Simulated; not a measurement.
# Decaying states in the gap of Na2ZnCdF6, part 2 of 3

Aim: relax a made-up compound, Na2ZnCdF6, and see how good a tunnel barrier it would be. It is built by putting Zn for part of the Cd in the NaCdF3 structure of space group R3c, with the volume rescaled by atomic radii. The parent structure comes from the Materials Project.

PBEsol DFT, plane waves, PAW files (the session's first sound run).

So far. Step 2 (Cell and atoms at rest): The largest force component on a free atom ends at 0.0084 eV/Å.

The structure was built from a prototype and need not be the compound's stable phase.

## Step 3: The bulk crystal and its band edges

The energy window and the wavevectors of the next steps follow from the band edges, so these are searched first, off the mesh as well.

The input, input.yaml:

```yaml
crystal:
  lattice:
    - [2.8061684684, 1.6201421206, 4.8445370665]
    - [-2.8061684684, 1.6201421206, 4.8445370665]
    - [0.0, -3.2402842413, 4.8445370665]
  atoms:
    - { symbol: Na, position: [0.2861254231, 0.2861254231, 0.2861254231] }
    - { symbol: Na, position: [0.7837340748, 0.7837340748, 0.7837340748] }
    - { symbol: Zn, position: [-0.0017493709, -0.0017493709, -0.0017493709] }
    - { symbol: Cd, position: [0.5012479656, 0.5012479656, 0.5012479656] }
    - { symbol: F, position: [0.1200009178, 0.3491052107, 0.7327306123] }
    - { symbol: F, position: [0.3491052107, 0.7327306123, 0.1200009178] }
    - { symbol: F, position: [0.7327306123, 0.1200009178, 0.3491052107] }
    - { symbol: F, position: [0.2037788618, 0.8781683477, 0.638855957] }
    - { symbol: F, position: [0.638855957, 0.2037788618, 0.8781683477] }
    - { symbol: F, position: [0.8781683477, 0.638855957, 0.2037788618] }
kpoints:
  mp_grid: { grid: [6, 6, 6] }
  band_path: { path: [VBM, CBM], npoints: 30 }
scf:
  occupations: { method: fixed }
hamiltonian:
  xc: pbesol
output:
  eigenvalues: true
  write_potential: true
  write_density: true
  volumetric_format: npy
```

On the command line:

```sh
$ dft run input.yaml --threads 2 --pin off --max-ram 4096MiB --backend cpu --events-out ev --progress --plain --runs-dir out
```

Numbers of over 12 decimals in the logs are rounded to 6 here.

Log:

```text
[...]
Crystal: 10 atoms, lattice volume = 132.151 Å³
Basis set: ecut = 420 eV, 2585 PW (Γ)
Bands: 56, of which v1, the nominal top of the filled ones, is band 46 counted from 1 (45 counted from 0)
Symmetry: 3 space group operations
[...]
k-points: 40 of 216 (time reversal used)
[...]
SCF iter   1: F=—  HF=-19226.919071 eV  |F-HF|=—  |Δ(HF+E_count)|=         —  Δρ=1.40e-2  dr2=1.60e-1  ethr=1.77e-3  ⟨swp⟩=5.0  Hψ=7085  notcnv=0  defer=320
[...]
SCF iter   7: F=-19226.872065 eV  HF=-19226.872065 eV  |F-HF|=9.12e-8  |Δ(HF+E_count)|=   2.87e-6  Δρ=7.26e-6  dr2=6.79e-8  ethr=1.09e-10  ⟨swp⟩=7.6  Hψ=9635  notcnv=0
SCF 1 converged in 7 iterations: F = -19226.872065 eV  dr2 = 6.79e-8
[...]
NSCF: frozen V_eff on 40 k-points
[...]
SCF converged after 7 iterations
Free energy (F): -19226.872065 eV
[...]
Internal energy: -19226.872065 eV  (E = F + TS)
E sigma→0 (E₀):  -19226.872065 eV
Fermi energy:    3.209276 eV
[...]
--- Band table (eV; the first three rows and the last of 40) ---
  k-point 0: bands = [... 42 lower, 2.0787, 2.0787, 3.2093, 3.2093, 6.6562, 11.9630, 13.0455, 13.4995, ... 6 higher]
  k-point 1: bands = [... 42 lower, 2.0921, 2.1366, 3.1000, 3.1166, 7.0270, 11.5928, 12.7752, 13.1264, ... 6 higher]
  k-point 2: bands = [... 42 lower, 2.1674, 2.2706, 2.8200, 2.8905, 7.9339, 10.5431, 12.6195, 13.0151, ... 6 higher]
  k-point 39: bands = [... 42 lower, 2.2742, 2.2742, 2.6307, 2.6307, 8.6750, 9.4446, 13.0342, 13.2641, ... 6 higher]
```

Elapsed: 60 s, on 2 threads of Arm Neoverse V2, shared host; peak memory 0.49 GiB; 2 min of CPU time.

The column dr2 measures how far the density is from self-consistency, as an energy; F and HF (Harris–Foulkes) agree once it is small.

This step gave:

```
free energy         : -19226.8721 eV
Fermi energy        : 3.209 eV
gap on the k-mesh   : 3.447 eV
gap on path         : 3.447 eV, by band count; negative where bands overlap
direct gap on path  : 3.447 eV
edge places on path : 0, 0.00783 1/A along the path
```

Electronic bands along the path, in eV, zero at the Fermi level (highest filled level under fixed occupations); v1 is the highest filled band, c1 the lowest empty one:

| point | v4 | v3 | v2 | v1 | c1 |
| --- | --- | --- | --- | --- | --- |
| VBM | -1.13 | -1.13 | 0.00 | 0.00 | 3.45 |
| CBM | -1.13 | -1.13 | 0.00 | 0.00 | 3.45 |

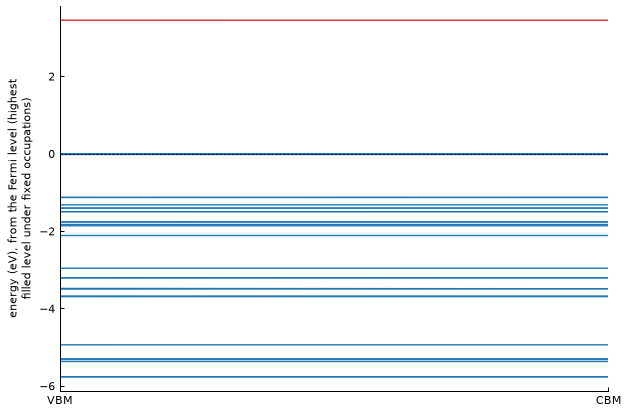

Electronic bands along the path; lines of filled and empty bands in two colours.

The searched edges give 3.45 eV, as on the mesh.

## Step 4: Complex bands

This step: PBEsol DFT, plane waves, PAW files; complex bands by layer matching along the plane's normal.

The same crystal is laid in a cell whose first two vectors span the (001) plane (indices of the standard conventional cell, whose axes can be ordered otherwise than in the bulk input). At fixed energy and wavevector in the plane the solver finds all kz, real and complex. A few wavevectors are listed, (0, 0) and (0.5, 0) in units of the plane's reciprocal vectors; the slowest state needn't be among them.

The input, input.yaml:

```yaml
crystal:
  lattice:
    - [5.612336937, 0.0, 0.0]
    - [2.806168468, 4.860426362, 0.0]
    - [2.806168468, -1.620142121, 4.844537066]
  atoms:
    - { symbol: Na, position: [0.5722508462, 0.7138745769, 0.1416237307] }
    - { symbol: Na, position: [0.5674681496, 0.2162659252, 0.6487977756] }
    - { symbol: Zn, position: [0.9965012582, 0.0017493709, 0.0052481127] }
    - { symbol: Cd, position: [0.0024959312, 0.4987520344, 0.4962561032] }
    - { symbol: F, position: [0.4691061285, 0.6508947893, 0.7981632592] }
    - { symbol: F, position: [0.081835823, 0.2672693877, 0.7981632592] }
    - { symbol: F, position: [0.8527315301, 0.8799990822, 0.7981632592] }
    - { symbol: F, position: [0.0819472095, 0.1218316523, 0.2791968335] }
    - { symbol: F, position: [0.8426348188, 0.7962211382, 0.2791968335] }
    - { symbol: F, position: [0.5170243047, 0.361144043, 0.2791968335] }
kpoints:
  mp_grid: { grid: [6, 6, 6] }
scf:
  occupations: { method: fixed }
hamiltonian:
  xc: pbesol
output:
  eigenvalues: true
  transmission:
    leads: [[0, 0]]
    kpoints: [[0.0, 0.0], [0.5, 0.0]]
    e_range: [-1.0, 4.45]
    de: 0.14
```

Log:

```text
[...]
Crystal: 10 atoms, lattice volume = 132.151 Å³
Basis set: ecut = 420 eV, 2585 PW (Γ)
Bands: 56, of which v1, the nominal top of the filled ones, is band 46 counted from 1 (45 counted from 0)
Symmetry: 3 space group operations
[...]
k-points: 40 of 216 (time reversal used)
[...]
SCF iter   1: F=—  HF=-19226.919073 eV  |F-HF|=—  |Δ(HF+E_count)|=         —  Δρ=1.40e-2  dr2=1.60e-1  ethr=1.77e-3  ⟨swp⟩=5.0  Hψ=7084  notcnv=0  defer=320
[...]
SCF iter   7: F=-19226.872039 eV  HF=-19226.872039 eV  |F-HF|=9.12e-8  |Δ(HF+E_count)|=   2.88e-6  Δρ=7.18e-6  dr2=6.68e-8  ethr=1.09e-10  ⟨swp⟩=7.6  Hψ=9571  notcnv=0
SCF 1 converged in 7 iterations: F = -19226.872039 eV  dr2 = 6.68e-8
[...]
transmission: 8 of 16 steps passed
transmission: 16 of 16 steps passed
SCF converged after 7 iterations
Free energy (F): -19226.872039 eV
[...]
Internal energy: -19226.872039 eV  (E = F + TS)
E sigma→0 (E₀):  -19226.872039 eV
Fermi energy:    3.209283 eV
[...]
--- Band table (eV; the first three rows and the last of 40) ---
  k-point 0: bands = [... 42 lower, 2.0787, 2.0787, 3.2093, 3.2093, 6.6562, 11.9630, 13.0455, 13.4995, ... 6 higher]
  k-point 1: bands = [... 42 lower, 2.0704, 2.1193, 3.0997, 3.1039, 7.0050, 11.3785, 13.0921, 13.4216, ... 6 higher]
  k-point 2: bands = [... 42 lower, 2.1338, 2.2011, 2.8305, 2.8396, 7.8621, 10.3157, 13.0618, 13.3066, ... 6 higher]
  k-point 39: bands = [... 42 lower, 2.1511, 2.1747, 2.7884, 2.8554, 9.1360, 10.1513, 11.7523, 11.9245, ... 6 higher]
--- Transmission ---
  basis      : 241 plane waves across, 8 finite elements along
  points     : 2, as listed
  energies   : 39 from -1.000000 to 4.320000 eV about the Fermi level, 0.140000 eV apart; the leads are filled to 1.723451 eV, and channels, transmission and decay are at 1.660000 eV
  crystal 0  : Na2F6Zn1Cd1, at the sites [0, 0], period 4.8445 Å: whole cells are its period
    offset         : up to 0.0000 Å between an atom of the period and one for which it stands
    channels       : 0.000000e0 a spin
    conductance    : none, the energies end too early or step too widely for 300 K: set another output.transmission.e_range or a lower de, or, where they end at an eighth of basis.ecutwfc, a higher one
    slowest decay  : 0.3944 /Å at (0.0000, 0.0000)
```

Run time: 50 s. Hardware: 2 threads; peak memory 0.74 GiB.

This step gave:

```yaml
free_energy: -19226.8720 eV
level_to_which_the_leads_are_filled: 1.723 eV from the Fermi level
decay_constant_at_the_filling_level_zone_centre: 0.3944 Å⁻¹
decay_constant_at_the_filling_level_slowest_listed_point: 0.3944 Å⁻¹
```

K parallel (0, 0); values up to 1.5 1/Å, a degenerate pair printed once or twice; energies at which all values exceed this have no row. Im kz of the slowest decaying states against energy, zero at the highest filled level on the SCF mesh:

| energy (eV) | decay 1 (Å⁻¹) | decay 2 (Å⁻¹) | decay 3 (Å⁻¹) | decay 4 (Å⁻¹) |
| --- | --- | --- | --- | --- |
| -1.000 | 0.261 | 0.507 | 0.554 | 0.735 |
| -0.440 | 0.367 | 0.800 | 0.845 | 0.854 |
| -0.020 | 0.402 | 0.905 | 0.916 | 0.989 |
| 0.540 | 0.421 | 0.438 | 0.912 | 0.978 |
| 0.960 | 0.421 | 0.556 | 0.929 | 1.01 |
| 1.520 | 0.402 | 0.661 | 0.953 | 1.05 |
| 1.940 | 0.375 | 0.717 | 0.971 | 1.07 |
| 2.500 | 0.316 | 0.774 | 0.995 | 1.09 |
| 3.060 | 0.213 | 0.813 | 1.02 | 1.10 |
| 3.480 | 0.833 | 1.04 | 1.11 | 1.23 |
| 4.040 | 0.849 | 1.07 | 1.11 | 1.21 |

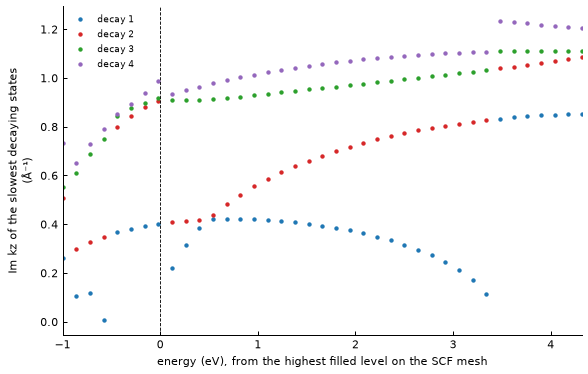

Im kz of the slowest decaying states, plotted against energy.

K parallel (0.5, 0); values up to 1.5 1/Å, a degenerate pair printed once or twice; energies at which all values exceed this have no row. The Im kz of the slowest decaying states by energy, zero at the highest filled level on the SCF mesh:

| energy (eV) | decay 1 (Å⁻¹) | decay 2 (Å⁻¹) | decay 3 (Å⁻¹) | decay 4 (Å⁻¹) |
| --- | --- | --- | --- | --- |
| -1.000 | 0.309 | 0.454 | 0.623 | 0.922 |
| -0.440 | 0.248 | 0.770 | 0.867 | 0.867 |
| -0.020 | 0.456 | 0.846 | 0.922 | 0.933 |
| 0.540 | 0.444 | 0.559 | 0.926 | 0.947 |
| 0.960 | 0.569 | 0.603 | 0.970 | 0.993 |
| 1.520 | 0.637 | 0.694 | 1.01 | 1.08 |
| 1.940 | 0.649 | 0.791 | 0.955 | 1.08 |
| 2.500 | 0.650 | 0.879 | 1.17 | 1.18 |
| 3.060 | 0.635 | 0.889 | 1.21 | 1.23 |
| 3.480 | 0.613 | 0.893 | 1.24 | 1.25 |
| 4.040 | 0.564 | 0.893 | 1.25 | 1.25 |

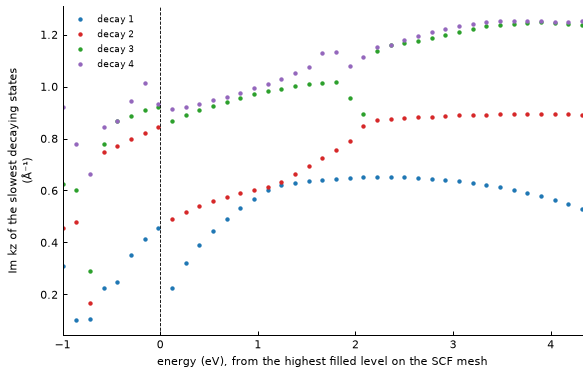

Im kz of the slowest decaying states against energy.

At the listed wavevectors the last open channel is at -0.02 eV and the next at +3.48 eV on the grid. At +1.66 eV, the grid energy nearest the filling level (the middle of the gap on the SCF mesh), the slowest state at the listed wavevectors decays with κ = 0.394 Å⁻¹, its amplitude falling by e over 2.5 Å. Through 1 nm of this crystal that state's transmission falls by exp(−2 × 0.394 Å⁻¹ × 10 Å) = 3.8e-4.

## Step 5: Decay over the two-dimensional zone

The listed points could miss the slowest state, so one energy near mid-gap is solved on a mesh of 8×8.

input.yaml, as its differences from that of step 4:

```diff
@@ -24,6 +24,2 @@
   eigenvalues: true
-  transmission:
-    leads: [[0, 0]]
-    kpoints: [[0.0, 0.0], [0.5, 0.0]]
-    e_range: [-1.0, 4.45]
-    de: 0.14
+  transmission: { leads: [[0, 0]], kmesh: [8, 8], e_range: [1.72, 1.73], de: 0.05 }
```

Log:

```text
[...]
Crystal: 10 atoms, lattice volume = 132.151 Å³
Basis set: ecut = 420 eV, 2585 PW (Γ)
Bands: 56, of which v1, the nominal top of the filled ones, is band 46 counted from 1 (45 counted from 0)
Symmetry: 3 space group operations
[...]
k-points: 40 of 216 (time reversal used)
[...]
SCF iter   1: F=—  HF=-19226.919073 eV  |F-HF|=—  |Δ(HF+E_count)|=         —  Δρ=1.40e-2  dr2=1.60e-1  ethr=1.77e-3  ⟨swp⟩=5.0  Hψ=7084  notcnv=0  defer=320
[...]
SCF iter   7: F=-19226.872039 eV  HF=-19226.872039 eV  |F-HF|=9.12e-8  |Δ(HF+E_count)|=   2.88e-6  Δρ=7.18e-6  dr2=6.68e-8  ethr=1.09e-10  ⟨swp⟩=7.6  Hψ=9571  notcnv=0
SCF 1 converged in 7 iterations: F = -19226.872039 eV  dr2 = 6.68e-8
[...]
transmission: 24 of 72 steps passed
transmission: 48 of 72 steps passed
transmission: 72 of 72 steps passed
SCF converged after 7 iterations
Free energy (F): -19226.872039 eV
[...]
Internal energy: -19226.872039 eV  (E = F + TS)
E sigma→0 (E₀):  -19226.872039 eV
Fermi energy:    3.209283 eV
[...]
--- Band table (eV; the first three rows and the last of 40) ---
  k-point 0: bands = [... 42 lower, 2.0787, 2.0787, 3.2093, 3.2093, 6.6562, 11.9630, 13.0455, 13.4995, ... 6 higher]
  k-point 1: bands = [... 42 lower, 2.0704, 2.1193, 3.0997, 3.1039, 7.0050, 11.3785, 13.0921, 13.4216, ... 6 higher]
  k-point 2: bands = [... 42 lower, 2.1338, 2.2011, 2.8305, 2.8396, 7.8621, 10.3157, 13.0618, 13.3066, ... 6 higher]
  k-point 39: bands = [... 42 lower, 2.1511, 2.1747, 2.7884, 2.8554, 9.1360, 10.1513, 11.7523, 11.9245, ... 6 higher]
--- Transmission ---
  basis      : 241 plane waves across, 6 finite elements along
  points     : 12, standing for a mesh of 8 x 8
  energies   : 1 from 1.720000 to 1.720000 eV about the Fermi level; the leads are filled to 1.723451 eV, and channels, transmission and decay are at 1.720000 eV
[...]
channels       : 0.000000e0 a spin
    conductance    : none, crystal 0 has no channel at the energies, or these end too early or step too widely for 300 K: set another output.transmission.e_range or a lower de, or, where they end at an eighth of basis.ecutwfc, a higher one
    slowest decay  : 0.3907 /Å at (0.0000, 0.0000)
```

Elapsed: 32 s, on 2 threads; peak memory 0.79 GiB; 63 s of CPU time.

This step gave:

```yaml
least_decay_constant_on_the_mesh: 0.3907 Å⁻¹
```

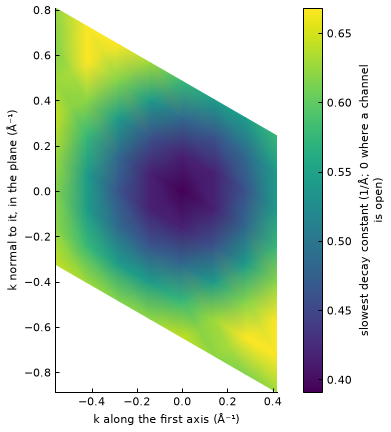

Slowest decay constant (1/Å; 0 where a channel is open) over k1 and k2. At 1.7200 eV from the Fermi level.

The least value on the mesh is 0.391 Å⁻¹ at +1.72 eV. At that energy the listed points give about 0.391 Å⁻¹ by interpolation, so the mesh holds no clearly slower state.

## Step 6: Band edges at another level

This step: LDA DFT, plane waves, PAW files.

The edges again with LDA, at the same atoms.

The input, input.yaml:

```yaml
crystal:
  lattice:
    - [2.8061684684, 1.6201421206, 4.8445370665]
    - [-2.8061684684, 1.6201421206, 4.8445370665]
    - [0.0, -3.2402842413, 4.8445370665]
  atoms:
    - { symbol: Na, position: [0.2861254231, 0.2861254231, 0.2861254231] }
    - { symbol: Na, position: [0.7837340748, 0.7837340748, 0.7837340748] }
    - { symbol: Zn, position: [-0.0017493709, -0.0017493709, -0.0017493709] }
    - { symbol: Cd, position: [0.5012479656, 0.5012479656, 0.5012479656] }
    - { symbol: F, position: [0.1200009178, 0.3491052107, 0.7327306123] }
    - { symbol: F, position: [0.3491052107, 0.7327306123, 0.1200009178] }
    - { symbol: F, position: [0.7327306123, 0.1200009178, 0.3491052107] }
    - { symbol: F, position: [0.2037788618, 0.8781683477, 0.638855957] }
    - { symbol: F, position: [0.638855957, 0.2037788618, 0.8781683477] }
    - { symbol: F, position: [0.8781683477, 0.638855957, 0.2037788618] }
kpoints:
  mp_grid: { grid: [6, 6, 6] }
  band_path: { path: [VBM, CBM], npoints: 30 }
scf:
  occupations: { method: fixed }
hamiltonian:
  xc: lda
output:
  eigenvalues: true
```

Log:

```text
[...]
Crystal: 10 atoms, lattice volume = 132.151 Å³
Basis set: ecut = 420 eV, 2585 PW (Γ)
Bands: 56, of which v1, the nominal top of the filled ones, is band 46 counted from 1 (45 counted from 0)
Symmetry: 3 space group operations
[...]
k-points: 40 of 216 (time reversal used)
[...]
SCF iter   1: F=—  HF=-19067.619482 eV  |F-HF|=—  |Δ(HF+E_count)|=         —  Δρ=2.08e-2  dr2=4.02e-1  ethr=1.77e-3  ⟨swp⟩=5.0  Hψ=7089  notcnv=0  defer=320
[...]
SCF iter   8: F=-19067.494035 eV  HF=-19067.494035 eV  |F-HF|=8.31e-9  |Δ(HF+E_count)|=   2.88e-8  Δρ=6.15e-6  dr2=4.68e-8  ethr=1.09e-10  ⟨swp⟩=9.6  Hψ=8612  notcnv=0
SCF 1 converged in 8 iterations: F = -19067.494035 eV  dr2 = 4.68e-8
[...]
SCF converged after 8 iterations
Free energy (F): -19067.494035 eV
[...]
Internal energy: -19067.494035 eV  (E = F + TS)
E sigma→0 (E₀):  -19067.494035 eV
Fermi energy:    2.853018 eV
[...]
--- Band table (eV; the first three rows and the last of 40) ---
  k-point 0: bands = [... 42 lower, 1.7419, 1.7419, 2.8530, 2.8530, 6.1767, 11.4682, 12.5210, 12.9206, ... 6 higher]
  k-point 1: bands = [... 42 lower, 1.7546, 1.7990, 2.7424, 2.7593, 6.5517, 11.1047, 12.2438, 12.5912, ... 6 higher]
  k-point 2: bands = [... 42 lower, 1.8292, 1.9313, 2.4578, 2.5298, 7.4634, 10.0614, 12.0732, 12.4546, ... 6 higher]
  k-point 39: bands = [... 42 lower, 1.9418, 1.9418, 2.2599, 2.2599, 8.2048, 8.9586, 12.4800, 12.6912, ... 6 higher]
```

Wall time 61 s (2 threads); peak memory 0.48 GiB.

This step gave:

| Property | Result |
| --- | --- |
| free energy | -19067.4940 eV |
| Fermi energy | 2.853 eV |
| gap on the k-mesh | 3.324 eV |
| gap on path | 3.324 eV, by band count; negative where bands overlap |
| direct gap on path | 3.324 eV |
| edge places on path | 0.001576, 0.006755 1/A along the path |

The electronic bands at the labelled points (eV, zero at the Fermi level (highest filled level under fixed occupations); v1 is the highest filled band, c1 the lowest empty one):

| point | v4 | v3 | v2 | v1 | c1 |
| --- | --- | --- | --- | --- | --- |
| VBM | -1.11 | -1.11 | 0.00 | 0.00 | 3.32 |
| CBM | -1.11 | -1.11 | 0.00 | 0.00 | 3.32 |

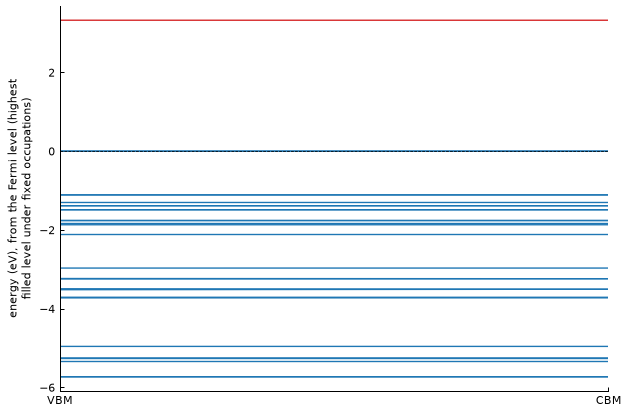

Electronic bands along the path; lines of filled and empty bands in two colours.

The searched edges give 3.32 eV, as on the mesh.

Between step 3 and this run (LDA) the value for the gap on the k-mesh moves from 3.45 eV to 3.32 eV.

(Part 2 of 3 ends here.)

[Logs are printed without paths, hosts, clocks, repeated set-up lines and the standing remarks that a program may print on its own settings, such as how far it seeks lower states.]

[Hosts, paths, dates, database ids (printed as entryN), source tags and the programs' standing remarks are cut or masked in the printed files.]
